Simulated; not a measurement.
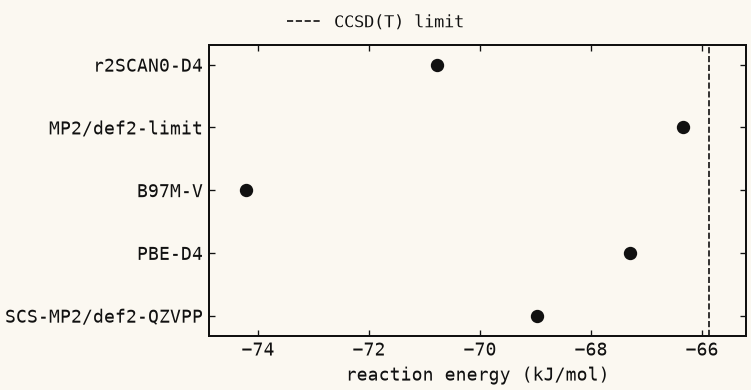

Electronic reaction energy of HfN₃H₇O ([NH2][Hf]([NH2])([NH2])[OH]) + H₂O (O) → HfN₂H₆O₂ ([NH2][Hf]([NH2])([OH])[OH]) + NH₃ (N) (SMILES in brackets) at several levels (functionals in def2-TZVPP unless a basis is named), isolated molecules at PBE0-D4 triple-zeta geometries, minima by their frequencies, no zero-point or thermal terms. The line is frozen-core CCSD(T) at the basis limit (MP2 extrapolated from triple and quadruple zeta, plus CCSD(T) less MP2 in a smaller set). The distance of SCS-MP2/def2-QZVPP to the limit includes basis error. Core potentials past Kr.

### What do zero-point energy and temperature add?

Zero-point change 2.2 kJ/mol; at 298.15 K and 1 bar the CCSD(T) limit plus thermal terms gives an enthalpy of reaction of −63.9 and a free energy of −62.2 kJ/mol (harmonic PBE0-D4 modes, ideal gas).

### Give the values.

```
             level  kJ/mol  less CCSD(T) limit
        r2SCAN0-D4   −70.8                −4.9
    MP2/def2-limit   −66.3                −0.5
            B97M-V   −74.2                −8.3
            PBE-D4   −67.3                −1.4
SCS-MP2/def2-QZVPP   −69.0                −3.1
     CCSD(T) limit   −65.9                 0.0
```

Note: outer-core shells are correlated without core-valence functions, which makes the correlated values less sure; spin-orbit coupling is left out, and with Hf it can shift these values.
